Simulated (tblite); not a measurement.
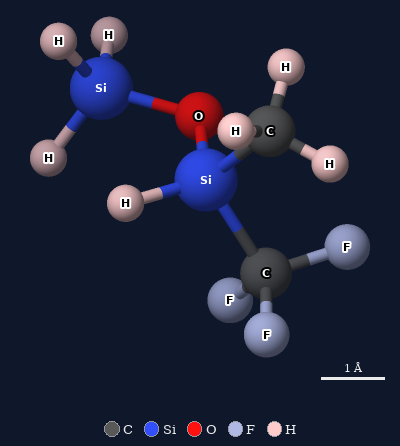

Figure 1. The input geometry (ball-and-stick view, seen at a tilt). Bond lengths as drawn: C–F 1.38 to 1.39 Å, C–H 1.10 to 1.12 Å, C–Si 1.86 to 1.88 Å, H–Si 1.45 to 1.49 Å and O–Si 1.69 to 1.72 Å.

# Geometry relaxation of C$_{2}$H$_{7}$F$_{3}$OSi$_{2}$ (part 1 of 4)

The run: geometry relaxation of C$_{2}$H$_{7}$F$_{3}$OSi$_{2}$. Method and program: GFN2-xTB geometry optimisation, gas phase (tblite 0.8.0).

**Output**
```
step      E/eV     max force
  0    -806.84266    2.693
  1    -807.16678    1.729
  2    -807.37996    1.632
  3    -807.45581    0.760
  4    -807.52593    0.606
  5    -807.55870    0.681
  6    -807.60798    0.464
  7    -807.62588    0.274
  8    -807.63524    0.223
  9    -807.64207    0.250
 10    -807.65257    0.321
 11    -807.66512    0.324
 12    -807.67915    0.328
 13    -807.69395    0.359
 14    -807.71049    0.319
 15    -807.72641    0.355
 16    -807.73738    0.259
 17    -807.74517    0.224
 18    -807.75380    0.256
 19    -807.76305    0.260
 20    -807.77155    0.215
 21    -807.77755    0.166
 22    -807.78174    0.167
 23    -807.78552    0.205
 24    -807.78929    0.183
 25    -807.79263    0.140
 26    -807.79569    0.130
 27    -807.79930    0.180
 28    -807.80409    0.235
 29    -807.80977    0.222
 30    -807.81484    0.146
 31    -807.81838    0.137
 32    -807.82085    0.133
 33    -807.82313    0.144
 34    -807.82527    0.200
 35    -807.82721    0.157
 36    -807.82911    0.128
 37    -807.83173    0.080
 38    -807.83336    0.087
 39    -807.83599    0.084
 40    -807.83763    0.079
 41    -807.83879    0.084
 42    -807.83959    0.067
 43    -807.84044    0.079
 44    -807.84136    0.070
 45    -807.84213    0.082
 46    -807.84262    0.066
 47    -807.84291    0.046
 48    -807.84323    0.056
 49    -807.84383    0.094
 50    -807.84463    0.111
 51    -807.84542    0.084
 52    -807.84588    0.039
 53    -807.84606    0.056
 54    -807.84630    0.042
 55    -807.84657    0.045
 56    -807.84716    0.042
 57    -807.84751    0.050
 58    -807.84808    0.062
 59    -807.84860    0.063
 60    -807.84942    0.073
 61    -807.84997    0.051
 62    -807.85018    0.058
 63    -807.85054    0.049
 64    -807.85079    0.044
 65    -807.85217    0.075
 66    -807.85259    0.062
 67    -807.85318    0.045
 68    -807.85338    0.037
 69    -807.85369    0.046
 70    -807.85412    0.051
 71    -807.85478    0.065
 72    -807.85547    0.088
 73    -807.85619    0.102
 74    -807.85697    0.078
 75    -807.85800    0.069
 76    -807.85907    0.077
 77    -807.86005    0.096
 78    -807.86111    0.089
 79    -807.86215    0.072
 80    -807.86305    0.083
 81    -807.86371    0.117
 82    -807.86472    0.073
 83    -807.86556    0.051
 84    -807.86617    0.046
 85    -807.86661    0.059
 86    -807.86722    0.053
 87    -807.86800    0.083
 88    -807.86900    0.079
 89    -807.86998    0.082
 90    -807.87192    0.095
 91    -807.87318    0.101
 92    -807.87457    0.121
 93    -807.87540    0.120
 94    -807.87670    0.093
 95    -807.87753    0.076
 96    -807.87791    0.042
 97    -807.87816    0.036
 98    -807.87860    0.053
 99    -807.87901    0.046
100    -807.87937    0.052
101    -807.87957    0.033
102    -807.87972    0.033
103    -807.87986    0.029
104    -807.88013    0.028
105    -807.88045    0.032
106    -807.88076    0.033
107    -807.88098    0.034
108    -807.88119    0.036
109    -807.88150    0.037
110    -807.88192    0.044
111    -807.88237    0.043
112    -807.88265    0.038
113    -807.88280    0.030
114    -807.88290    0.025
115    -807.88301    0.026
116    -807.88310    0.021
117    -807.88317    0.015
118    -807.88322    0.014
119    -807.88325    0.012
120    -807.88327    0.009
```

**Trajectory as extended XYZ (Å, eV, eV/Å), 53 of the 121 frames kept, from step=0 to step=120**
```
15
Properties=species:S:1:pos:R:3:forces:R:3 step=0 energy=-806.84266
C    -1.0414    1.7111   -0.4280   -0.5940   0.8050   0.7570
Si   -0.2253    0.0374   -0.3499    1.8200   0.7250   1.3840
O     0.7599   -0.1083    1.0532    0.1710  -0.1270  -2.6850
Si    2.3915   -0.4069    0.7205    0.1030  -0.2820   1.3620
C    -1.6160   -1.2060   -0.1142   -0.2080   0.0920   0.0150
F    -2.4226   -0.6973    0.8935    0.3960  -1.4250  -0.9900
F    -2.3913   -1.3050   -1.2660    0.6190  -0.5450   1.6570
F    -1.0363   -2.4065    0.2316   -1.6600   0.6780  -0.2950
H    -2.1370    1.6288   -0.2422    0.7630   0.1640  -0.3430
H    -0.6503    2.3274    0.4175   -0.2560  -0.1770  -0.9190
H    -0.8638    2.1923   -1.4013   -0.1650  -0.0010   0.6630
H     0.4983   -0.2046   -1.5867    0.0310  -0.3140  -0.0650
H     2.6285   -1.6786    0.0403   -0.2660   0.0220  -0.0980
H     3.0502    0.6430   -0.0404   -0.2570   0.2240  -0.1130
H     3.0513   -0.5188    2.0502   -0.4980   0.1620  -0.3290
15
Properties=species:S:1:pos:R:3:forces:R:3 step=2 energy=-807.37996
C    -1.0532    1.7308   -0.4063    0.2970  -0.3020  -0.1000
Si   -0.1685    0.0705   -0.3107   -0.7590   0.4240  -1.3810
O     0.7778   -0.1148    0.9508    1.2310  -0.2030   0.3160
Si    2.4033   -0.4184    0.7648    0.4520  -0.0960  -0.4500
C    -1.6035   -1.1864   -0.1167    0.7100   0.3930   0.0540
F    -2.4155   -0.7573    0.8619   -0.3630  -0.3820   0.3050
F    -2.3714   -1.3310   -1.2042   -0.1150  -0.2710  -0.0960
F    -1.1072   -2.3896    0.2223   -0.5090  -0.3680   0.0670
H    -2.1153    1.6355   -0.2549   -0.2590   0.0170  -0.0400
H    -0.6583    2.3314    0.3877    0.0830   0.6550   0.1960
H    -0.8716    2.1936   -1.3713   -0.0610   0.1770   0.1700
H     0.4983   -0.2181   -1.5868   -0.0590  -0.1390   0.0890
H     2.6154   -1.6755    0.0377   -0.2030   0.0820   0.0410
H     3.0350    0.6488   -0.0412   -0.3260  -0.0750   0.1740
H     3.0304   -0.5115    2.0452   -0.1190   0.0890   0.6540
15
Properties=species:S:1:pos:R:3:forces:R:3 step=5 energy=-807.55870
C    -1.0476    1.7391   -0.3953   -0.0820   0.3490   0.1030
Si   -0.1671    0.0993   -0.3556    0.1320  -0.2960   0.2760
O     0.8436   -0.1245    0.8963   -0.1090   0.1000  -0.4220
Si    2.4535   -0.4322    0.7593    0.2930  -0.0680   0.1600
C    -1.5775   -1.1750   -0.1064   -0.4850  -0.4540   0.1490
F    -2.4325   -0.8059    0.8698   -0.0020   0.0940   0.1490
F    -2.3652   -1.3549   -1.1885    0.0860   0.1600  -0.2080
F    -1.1659   -2.4082    0.2239    0.1970  -0.2220   0.0920
H    -2.1210    1.6395   -0.2627    0.0260   0.0200   0.0470
H    -0.6586    2.3807    0.3858   -0.0760   0.2290   0.0260
H    -0.8788    2.2132   -1.3517   -0.0150   0.2350  -0.0820
H     0.4981   -0.2377   -1.5928    0.0610  -0.1490  -0.3370
H     2.5970   -1.6761    0.0356    0.0480  -0.2650  -0.1130
H     3.0084    0.6514   -0.0320    0.0920   0.2020  -0.0690
H     3.0092   -0.5007    2.0924   -0.1650   0.0660   0.2290
15
Properties=species:S:1:pos:R:3:forces:R:3 step=7 energy=-807.62588
C    -1.0463    1.7647   -0.3843    0.0230   0.0450  -0.0290
Si   -0.1671    0.0956   -0.3730   -0.0390  -0.1200   0.2000
O     0.8825   -0.1240    0.8407   -0.0470   0.0350  -0.2170
Si    2.5042   -0.4454    0.7637   -0.1620  -0.0050   0.1440
C    -1.5917   -1.1986   -0.0901   -0.0990  -0.1360  -0.0010
F    -2.4457   -0.8272    0.8885    0.0280   0.0110  -0.0570
F    -2.3571   -1.3571   -1.1973    0.0410   0.1110   0.0560
F    -1.1852   -2.4392    0.2329    0.1160  -0.0390   0.0360
H    -2.1238    1.6441   -0.2626    0.1830   0.0900   0.0820
H    -0.6646    2.4297    0.3890   -0.1350  -0.0540  -0.0620
H    -0.8845    2.2434   -1.3457   -0.0270   0.1100   0.0330
H     0.5002   -0.2606   -1.6204   -0.1570  -0.0550  -0.1150
H     2.5907   -1.6960    0.0270    0.1850  -0.1290   0.0180
H     3.0003    0.6676   -0.0305    0.2530   0.1030  -0.0190
H     2.9837   -0.4891    2.1401   -0.1620   0.0330  -0.0690
15
Properties=species:S:1:pos:R:3:forces:R:3 step=9 energy=-807.64207
C    -1.0431    1.7708   -0.3849    0.0780  -0.0950  -0.0570
Si   -0.1731    0.0877   -0.3707   -0.1200   0.0530  -0.1810
O     0.8885   -0.1220    0.8218    0.0350  -0.0140   0.0300
Si    2.5071   -0.4477    0.7680   -0.0320   0.0340  -0.1560
C    -1.5985   -1.2108   -0.0862    0.1670   0.0840   0.0060
F    -2.4480   -0.8297    0.8910   -0.0260  -0.0800  -0.0340
F    -2.3544   -1.3510   -1.1986   -0.0280  -0.0220   0.0620
F    -1.1809   -2.4493    0.2372   -0.0280   0.0080  -0.0060
H    -2.1158    1.6502   -0.2572    0.0300   0.0610   0.0570
H    -0.6730    2.4379    0.3880   -0.0290  -0.0330   0.0130
H    -0.8869    2.2566   -1.3437   -0.0050   0.0530   0.0270
H     0.4900   -0.2682   -1.6320   -0.2470  -0.0170   0.0340
H     2.6011   -1.7069    0.0273    0.1720   0.0340   0.1170
H     3.0137    0.6751   -0.0297    0.1740  -0.0900   0.1110
H     2.9690   -0.4848    2.1477   -0.1420   0.0240  -0.0230
15
Properties=species:S:1:pos:R:3:forces:R:3 step=12 energy=-807.67915
C    -1.0278    1.7780   -0.3921   -0.1400   0.1140   0.0590
Si   -0.1965    0.0806   -0.3891    0.1040   0.1760  -0.1360
O     0.9035   -0.1186    0.7665   -0.0200  -0.0230   0.0660
Si    2.5143   -0.4483    0.7556    0.1710   0.0340  -0.0960
C    -1.5924   -1.2276   -0.0739   -0.0320   0.1160   0.0150
F    -2.4563   -0.8552    0.8912   -0.0130  -0.0460   0.1420
F    -2.3499   -1.3436   -1.1873   -0.0250  -0.1750  -0.0650
F    -1.1792   -2.4692    0.2448   -0.0440   0.0830  -0.0720
H    -2.0931    1.6751   -0.2354   -0.2600  -0.0830  -0.0790
H    -0.6941    2.4502    0.3882    0.2920  -0.0490   0.1410
H    -0.8929    2.2992   -1.3341    0.0540  -0.0750  -0.0600
H     0.4158   -0.2933   -1.6608   -0.1510  -0.0370  -0.1070
H     2.6615   -1.7272    0.0511    0.1000   0.1310   0.1100
H     3.0821    0.6763   -0.0064    0.0650  -0.1760   0.1110
H     2.9005   -0.4685    2.1599   -0.1010   0.0080  -0.0280
15
Properties=species:S:1:pos:R:3:forces:R:3 step=14 energy=-807.71049
C    -1.0265    1.7935   -0.3930   -0.2160   0.1870   0.1390
Si   -0.2082    0.0918   -0.4153    0.0980   0.0370   0.1850
O     0.9173   -0.1182    0.7187    0.0230   0.0080  -0.1410
Si    2.5313   -0.4459    0.7394   -0.0330  -0.0190   0.2740
C    -1.5877   -1.2302   -0.0627   -0.2790  -0.0270  -0.0300
F    -2.4641   -0.8845    0.9012    0.0430   0.0790   0.1470
F    -2.3476   -1.3535   -1.1786   -0.0030  -0.0940  -0.0790
F    -1.1837   -2.4774    0.2444    0.1210   0.1110  -0.0560
H    -2.0931    1.6913   -0.2232   -0.1740  -0.0650  -0.1390
H    -0.6878    2.4545    0.3987    0.2920  -0.1090   0.0700
H    -0.8941    2.3301   -1.3285    0.0240  -0.1090  -0.0150
H     0.3336   -0.3193   -1.6960   -0.0120  -0.0360  -0.2620
H     2.7262   -1.7336    0.0829    0.0570   0.0170  -0.0140
H     3.1516    0.6622    0.0241    0.0910   0.0180  -0.0600
H     2.8286   -0.4528    2.1661   -0.0320   0.0010  -0.0190
15
Properties=species:S:1:pos:R:3:forces:R:3 step=16 energy=-807.73738
C    -1.0369    1.8153   -0.3865   -0.0310  -0.0530   0.0870
Si   -0.2185    0.1051   -0.4362   -0.0830  -0.1280   0.0650
O     0.9317   -0.1174    0.6699    0.0530   0.0400  -0.2500
Si    2.5448   -0.4435    0.7369   -0.0610  -0.0190   0.2490
C    -1.5968   -1.2305   -0.0549   -0.1360  -0.0260  -0.0590
F    -2.4695   -0.9062    0.9207    0.0400   0.0980   0.0070
F    -2.3484   -1.3696   -1.1761   -0.0840   0.0050   0.0150
F    -1.1777   -2.4767    0.2401    0.1790   0.1150  -0.0050
H    -2.1066    1.7034   -0.2204    0.0010   0.0610  -0.0940
H    -0.6611    2.4492    0.4149    0.0870  -0.1140  -0.0440
H    -0.8934    2.3511   -1.3238   -0.0350  -0.0880   0.1060
H     0.2498   -0.3444   -1.7438    0.0010   0.0720  -0.0700
H     2.7942   -1.7362    0.1147   -0.0020  -0.0170  -0.0600
H     3.2261    0.6465    0.0514    0.0270   0.0530  -0.0860
H     2.7579   -0.4382    2.1712    0.0420   0.0010   0.1380
15
Properties=species:S:1:pos:R:3:forces:R:3 step=18 energy=-807.75380
C    -1.0446    1.8213   -0.3767    0.1020  -0.2310  -0.0410
Si   -0.2298    0.1038   -0.4459   -0.1470  -0.0810  -0.1730
O     0.9444   -0.1145    0.6302    0.0620   0.0210  -0.1410
Si    2.5519   -0.4437    0.7511    0.0660   0.0270  -0.0460
C    -1.6099   -1.2308   -0.0551    0.1190   0.0670  -0.0290
F    -2.4702   -0.9095    0.9327   -0.0020   0.0280  -0.0820
F    -2.3565   -1.3791   -1.1757   -0.1740  -0.0050   0.0750
F    -1.1628   -2.4681    0.2375    0.0950   0.0760   0.0200
H    -2.1168    1.7125   -0.2271    0.0500   0.1130   0.0270
H    -0.6392    2.4401    0.4215   -0.0560  -0.0890  -0.0280
H    -0.8951    2.3535   -1.3144   -0.0150  -0.0430   0.0900
H     0.2119   -0.3506   -1.7716   -0.0340   0.1280   0.0870
H     2.8239   -1.7367    0.1254   -0.0360   0.0600   0.0120
H     3.2595    0.6408    0.0591   -0.0730  -0.0750   0.0380
H     2.7287   -0.4312    2.1871    0.0420   0.0040   0.1910
15
Properties=species:S:1:pos:R:3:forces:R:3 step=21 energy=-807.77755
C    -1.0470    1.8070   -0.3668    0.0030   0.0150  -0.0780
Si   -0.2556    0.0937   -0.4750    0.1110   0.0350  -0.1190
O     0.9705   -0.1081    0.5443    0.0400  -0.0270  -0.0100
Si    2.5665   -0.4407    0.7728    0.0380   0.0160  -0.0630
C    -1.6192   -1.2253   -0.0592    0.0200  -0.0120   0.0030
F    -2.4694   -0.9129    0.9383    0.0060   0.0150  -0.0010
F    -2.3898   -1.3954   -1.1603   -0.1030  -0.0510   0.0650
F    -1.1296   -2.4444    0.2356    0.0020  -0.0310   0.0240
H    -2.1227    1.7411   -0.2300    0.0130   0.0120   0.1550
H    -0.6155    2.4103    0.4273   -0.0890  -0.0740   0.0640
H    -0.8974    2.3533   -1.2911    0.0860   0.0280  -0.0970
H     0.1478   -0.3449   -1.8081    0.0180   0.0580  -0.0720
H     2.8667   -1.7301    0.1458   -0.0550   0.0600   0.0910
H     3.3046    0.6237    0.0772   -0.0800  -0.0540   0.1150
H     2.6857   -0.4194    2.2274   -0.0090   0.0100  -0.0760
15
Properties=species:S:1:pos:R:3:forces:R:3 step=23 energy=-807.78552
C    -1.0463    1.8045   -0.3703   -0.0380   0.1160  -0.0030
Si   -0.2591    0.0941   -0.4956    0.0750   0.0010   0.0370
O     0.9823   -0.1078    0.5071   -0.0040  -0.0210  -0.0510
Si    2.5729   -0.4378    0.7736   -0.0730  -0.0280   0.1110
C    -1.6189   -1.2244   -0.0592   -0.0870  -0.0590  -0.0110
F    -2.4690   -0.9175    0.9398    0.0640   0.0530   0.0700
F    -2.4079   -1.4053   -1.1472   -0.0090  -0.0510   0.0250
F    -1.1184   -2.4392    0.2366   -0.0020  -0.0250   0.0140
H    -2.1211    1.7549   -0.2167    0.0160  -0.0480   0.0650
H    -0.6149    2.3934    0.4344   -0.0150  -0.0430   0.0420
H    -0.8923    2.3605   -1.2888    0.0530   0.0290  -0.0570
H     0.1127   -0.3426   -1.8308    0.0770   0.0180  -0.1890
H     2.8894   -1.7252    0.1652   -0.0460  -0.0480   0.0390
H     3.3279    0.6125    0.0966   -0.0040   0.0930   0.0290
H     2.6583   -0.4122    2.2335   -0.0080   0.0130  -0.1220
15
Properties=species:S:1:pos:R:3:forces:R:3 step=25 energy=-807.79263
C    -1.0469    1.8090   -0.3737    0.0160   0.0110   0.0400
Si   -0.2598    0.0943   -0.5181   -0.0610  -0.0230   0.0030
O     0.9964   -0.1092    0.4655   -0.0530  -0.0170  -0.0600
Si    2.5779   -0.4372    0.7801   -0.1050  -0.0090   0.0310
C    -1.6232   -1.2273   -0.0593   -0.0140  -0.0120  -0.0100
F    -2.4646   -0.9188    0.9479    0.1120   0.0530   0.0650
F    -2.4271   -1.4197   -1.1336    0.0300  -0.0530   0.0110
F    -1.1088   -2.4374    0.2392   -0.0380   0.0050   0.0050
H    -2.1196    1.7651   -0.1997    0.0300  -0.0640  -0.0570
H    -0.6147    2.3769    0.4452    0.0540   0.0100   0.0000
H    -0.8841    2.3707   -1.2896   -0.0200   0.0240   0.0570
H     0.0845   -0.3388   -1.8667    0.0650   0.0390  -0.0900
H     2.9067   -1.7244    0.1867   -0.0310  -0.1120   0.0110
H     3.3482    0.6083    0.1185    0.0210   0.1300   0.0060
H     2.6306   -0.4037    2.2357   -0.0060   0.0140  -0.0120
```

The GFN2-xTB geometry optimisation behind this (15 atoms in its input) took 0.78 s on one thread of Arm Neoverse V2, with a peak memory of 0.18 GiB. The host was shared with other jobs.
